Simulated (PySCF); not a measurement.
The calculation's input:

```
{"job": {"kind": "nmr", "xc": "PBE0", "basis": "pcSseg-1"}, "charge": 0, "multiplicity": 1}
C     -2.356858     0.381451     0.275661
C     -0.957052     0.932114    -0.015709
N     -0.506850     0.644001    -1.374979
C      0.088311     0.394649     0.981504
C      0.311285    -1.086493     0.825857
N      1.229234    -1.655177     0.199516
Si     2.560342    -1.036433    -0.736474
O      2.260771     0.360334    -1.510177
H     -2.378463    -0.698225     0.139969
H     -3.084762     0.827230    -0.401033
H     -2.654654     0.610593     1.295573
H     -0.980708     2.025016     0.083037
H     -0.571469    -0.354907    -1.551106
H     -1.094109     1.118223    -2.052161
H     -0.255823     0.604695     1.995577
H      1.031292     0.912583     0.807596
H     -0.434160    -1.720377     1.316744
H      3.682302    -0.791072     0.161673
H      2.769486    -2.112235    -1.701800
H      1.336737     0.654708    -1.587165
```

Launched as:

```sh
OMP_NUM_THREADS=1 python probes_run.py task.json out
```

Geometry: GFN2-xTB.

Level of theory: PySCF 2.14.0, PBE0/pcSseg-1, SCF density, gas phase, non-relativistic.

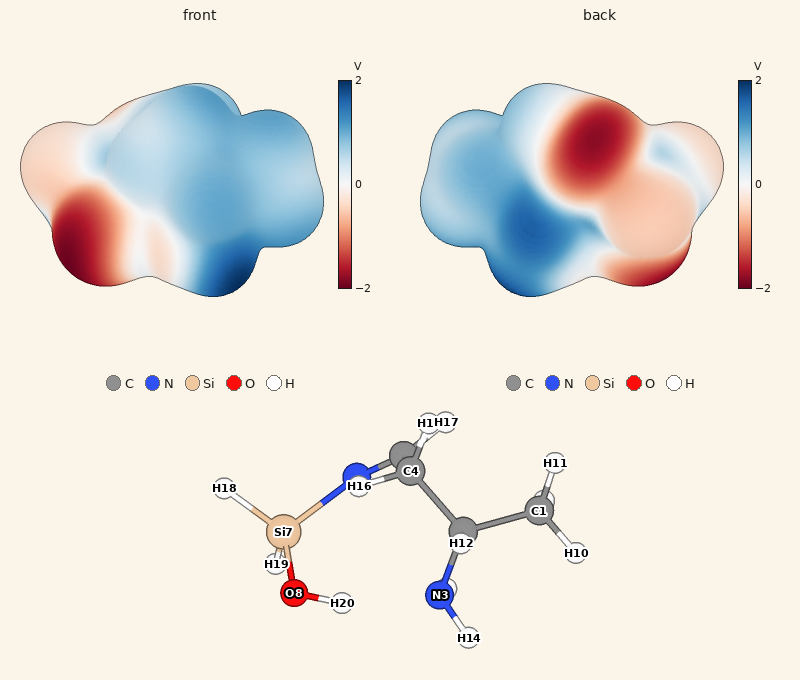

C₄H₁₂N₂OSi. The electrostatic potential painted on the density surface at 0.002 e/bohr³, seen from the front and from behind; red is negative and blue positive. The bare structure is drawn below in the same view.

Question: Where is the surface potential most negative and most positive?

Answer: The most negative region (about −1.9 V) lies over O8, the most positive (about +1.9 V) over H14. O8 is a likely acceptor of a hydrogen bond.

Question: How polar is the molecule by this calculation?

Answer: Its dipole moment is 4.84 D.

The PBE0/pcSseg-1 NMR shielding run behind this (20 atoms in its input) took 41 s (wall time) on one thread of Arm Neoverse V2, with a peak memory of 0.94 GiB. The host was shared with other jobs.
